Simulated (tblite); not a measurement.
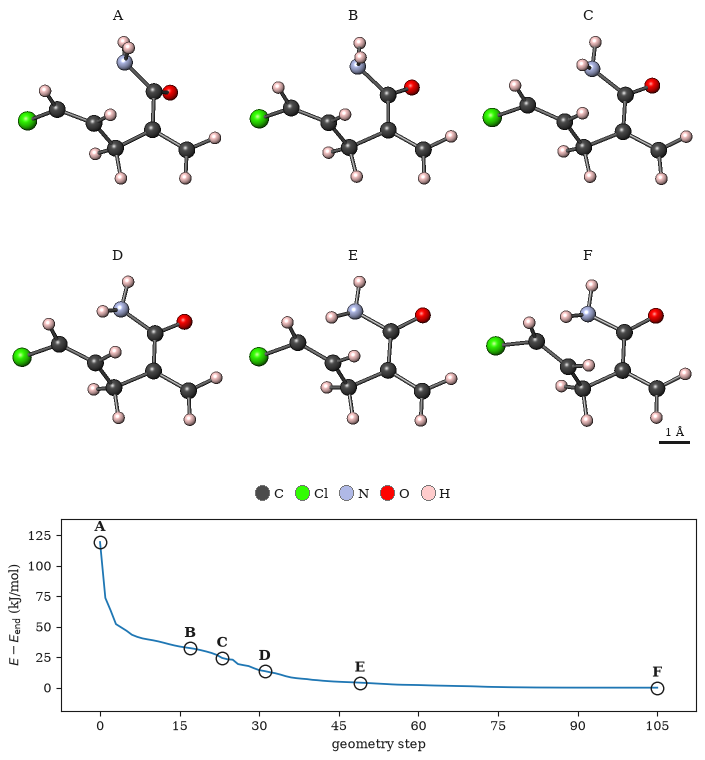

Frames of a relaxation of C₆H₈ClNO (charge −1, multiplicity 2), marked on the history of the run. A ball-and-stick model, seen at a tilt.

Method: tblite 0.8.0, GFN2-xTB geometry optimisation, gas phase. 

### Describe the path.

The largest move after the best rigid fit is that of an H atom, 1.66 Å. Largest moves by element: H 1.66 Å, O 1.20 Å, N 0.74 Å, Cl 0.71 Å, C 0.45 Å. Among the contacts that change: C–O 1.369 → 1.247 Å, C–C 1.320 → 1.359 Å, H–N 1.045 → 1.012 Å, C–C 1.467 → 1.435 Å. Among the angles between lasting bonds that change: Cl–C–H 120.1° → 111.3°, C–C–C 114.0° → 105.3°, C–C–O 116.3° → 124.6°. Groups turn about C–C by about 40°. Over 105 geometry steps the energy falls by 119.4 kJ/mol. From step 0 to 17: O and H atoms move most (0.34 Å), energy −87.0 kJ/mol. From step 17 to 23: an H atom moves most (0.52 Å), energy −8.04 kJ/mol. From step 23 to 31: an H atom moves most (0.47 Å), energy −10.8 kJ/mol. From step 31 to 49: an H atom moves most (0.50 Å), energy −9.52 kJ/mol. From step 49 to 105: the Cl atom moves most (0.36 Å), energy −4.11 kJ/mol.

The GFN2-xTB geometry optimisation behind this (17 atoms in its input) needed 0.94 s (wall time) on one thread of Arm Neoverse V1, with a peak memory of 0.18 GiB. The host was shared with other jobs.
